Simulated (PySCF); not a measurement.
## C$_{4}$H$_{7}$FO$_{2}$: NMR shielding calculation

C$_{4}$H$_{7}$FO$_{2}$, computed with GIAO PBE/6-31G* NMR shielding, non-relativistic, gas phase (PySCF 2.14.0).

The geometry comes from this level: GFN2-xTB. Figures and captions count atoms from 1; the log counts them from 0 in places.

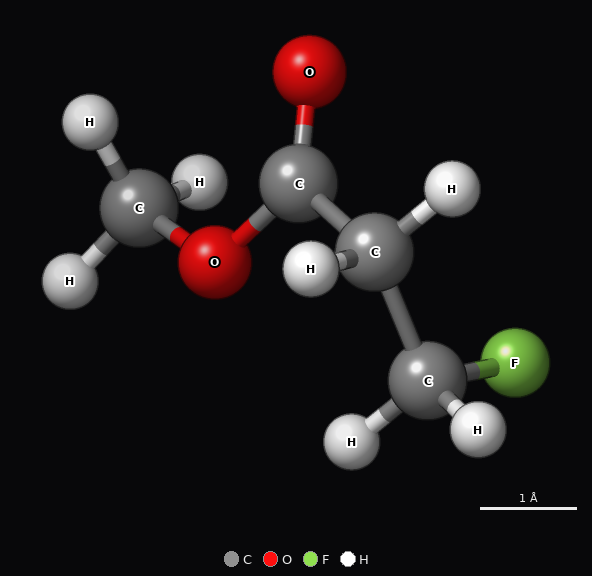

**Figure 1.** The structure as given in the input (ball-and-stick view, seen at a tilt). Bond lengths as drawn: C–C 1.52 Å, C–F 1.37 Å, C–H 1.09 to 1.10 Å and C–O 1.20 to 1.42 Å.

**Input**
```
{"job": {"xc": "PBE", "basis": "6-31G*", "kind": "nmr", "pop": false}, "charge": 0, "multiplicity": 1}
C      2.178109    -0.803926     0.121985
O      1.004678    -0.069356    -0.201545
C      0.082941     0.022029     0.761518
O      0.212846    -0.442637     1.859934
C     -1.126227     0.817801     0.299973
C     -1.628455     0.378726    -1.070089
F     -2.088655    -0.912743    -1.018743
H      2.626435    -0.416425     1.038806
H      1.933874    -1.857826     0.267289
H      2.854950    -0.682241    -0.719642
H     -1.910447     0.698385     1.048515
H     -0.841323     1.869631     0.244379
H     -2.471665     0.997285    -1.394951
H     -0.827741     0.400824    -1.815012
```

The first line tells a small driver script what to run in PySCF; the rest is the geometry in Å.

Run on 1 CPU thread, shared host.

Run as:
```bash
OMP_NUM_THREADS=1 python <driver script> task.json out
```

**The program's output**
```
coarse grid: 11944 points
cycle   1  E = -406.3106315726  dE =  8.931e-01  |g| = 1.041e+00  |ddm| = 3.517e+00
cycle   2  E = -405.4558399273  dE =  8.548e-01  |g| = 2.295e+00  |ddm| = 3.042e+00
cycle   3  E = -406.4485607206  dE = -9.927e-01  |g| = 5.694e-01  |ddm| = 2.492e+00
cycle   4  E = -406.5131713991  dE = -6.461e-02  |g| = 1.516e-01  |ddm| = 5.548e-01
cycle   5  E = -406.5165092519  dE = -3.338e-03  |g| = 6.789e-02  |ddm| = 1.501e-01
cycle   6  E = -406.5175353816  dE = -1.026e-03  |g| = 1.128e-02  |ddm| = 6.532e-02
cycle   7  E = -406.5175615699  dE = -2.619e-05  |g| = 3.665e-03  |ddm| = 1.195e-02
cycle   8  E = -406.5175644217  dE = -2.852e-06  |g| = 9.189e-04  |ddm| = 3.835e-03
final grid: 116456 points
cycle   9  E = -406.4553660929  dE =  1.907e-05  |g| = 2.125e-02  |ddm| = 2.870e-02
cycle  10  E = -406.4550663029  dE =  2.998e-04  |g| = 4.447e-02  |ddm| = 4.781e-02
cycle  11  E = -406.4554462449  dE = -3.799e-04  |g| = 8.160e-03  |ddm| = 3.534e-02
cycle  12  E = -406.4554592019  dE = -1.296e-05  |g| = 1.386e-03  |ddm| = 6.471e-03
cycle  13  E = -406.4554595840  dE = -3.821e-07  |g| = 2.376e-04  |ddm| = 1.323e-03
cycle  14  E = -406.4554595957  dE = -1.172e-08  |g| = 8.229e-05  |ddm| = 2.656e-04
cycle  15  E = -406.4554595971  dE = -1.372e-09  |g| = 1.515e-05  |ddm| = 7.322e-05
cycle  16  E = -406.4554595971  dE = -3.331e-11  |g| = 6.341e-06  |ddm| = 1.715e-05
```

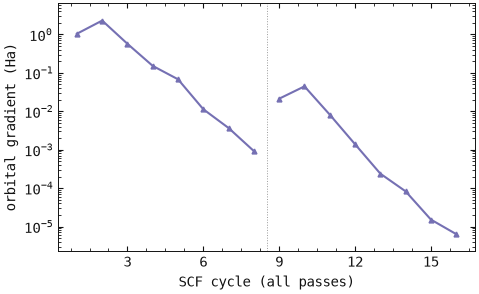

**Figure 2.** Convergence of the self-consistent field: orbital gradient against the SCF cycle. The dotted line marks the change from a coarse to the final integration grid. The first 8 cycles use a coarse grid, the final grid takes over at cycle 9, and the field converges after 16 cycles in all.

```
converged SCF energy = -406.4554595971

GIAO shielding tensors (ppm)
atom      isotropic    diamagn.    paramagn.     s11        s22        s33       span
  0 C      141.382     244.808    -103.426    112.448    128.359    183.339     70.891
  1 O      161.602     396.270    -234.667     -9.769    237.781    256.795    266.564
  2 C       36.966     248.240    -211.274    -46.944     69.296     88.546    135.490
  3 O      -71.034     398.960    -469.993   -336.241   -177.706    300.846    637.087
  4 C      152.703     252.062     -99.359    140.818    150.644    166.647     25.829
  5 C      111.117     240.693    -129.576     79.610     94.402    159.340     79.730
  6 F      407.051     471.174     -64.123    366.495    399.151    455.508     89.013
  7 H       28.140      28.469      -0.329     24.468     26.344     33.607      9.139
  8 H       28.513      28.879      -0.366     24.522     26.704     34.312      9.791
  9 H       28.775      28.951      -0.176     25.422     27.512     33.392      7.970
 10 H       29.654      29.946      -0.292     26.165     29.609     33.187      7.022
 11 H       30.015      30.133      -0.118     27.437     28.966     33.641      6.204
 12 H       27.446      27.273       0.173     23.495     27.657     31.186      7.691
 13 H       26.962      29.219      -2.256     24.143     26.818     29.925      5.782
```

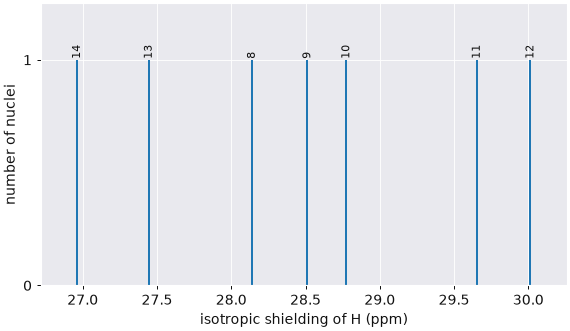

**Figure 3.** Isotropic shieldings of the hydrogen nuclei in this fixed geometry, labelled by atom number; shielding grows to the right, so chemical shift grows to the left. The least shielded is H14 (27.0 ppm), the most shielded H12 (30.0 ppm).

**Summary**

```csv
quantity,value
outcome,converged
total energy,−406.455460 hartree
HOMO,−5.93 eV
LUMO,−0.50 eV
dipole moment,2.52 D
"isotropic shielding, C",37.0 to 152.7 ppm
"isotropic shielding, O",−71.0 to 161.6 ppm
"isotropic shielding, F",407.1 ppm
"isotropic shielding, H",27.0 to 30.0 ppm
wall time,24 s
peak memory,0.57 GiB
```

Hardware: one thread of Intel Xeon Platinum 8259CL. The machine was shared with other jobs.
